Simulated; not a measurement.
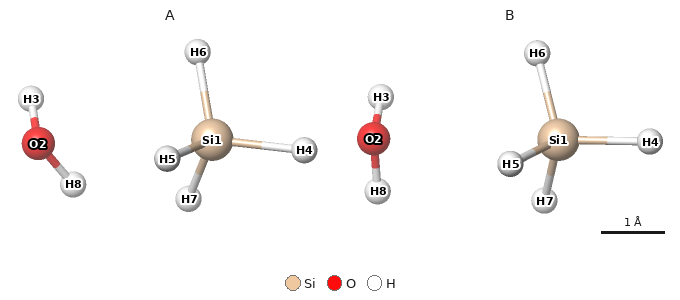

Two geometries of SiH₆O, drawn at one scale. One is the start of a relaxation, the other its converged end. Style: ball-and-stick. Shown at a tilt.

Method: RKS B3LYP-D4/def2-SVP. Set-up: no spin polarisation; force threshold 0.03 eV/Å; at most 50 steps.

> Which one is relaxed?

Structure B is the relaxed one. The run was meant to prepare an end point of a later path (reaction) calculation, from a guessed geometry; whether the relaxed structure still is that end point isn't judged here. The atom that moves furthest after the best rigid fit is H8 (0.58 Å). Largest moves by element: H 0.58 Å, O 0.11 Å, Si 0.10 Å. Some distances before and after: Si1–H7 1.473 → 1.491 Å, O2–H8 0.985 → 0.968 Å. After 7 accepted moves (10 points after the start) the energy has fallen by 7.32 kJ/mol. Largest force component: 0.79 eV/Å at the start, 0.024 eV/Å at the end. The line search rejected the trial steps at points 2, 7, 9 of the run, counted from 0. The forces were under the threshold at step 8 (counted from 0), but the run went on from there. Cost: 15 s on 1 thread of Arm Neoverse V2, with other jobs on the host, peak memory 0.11 GiB.
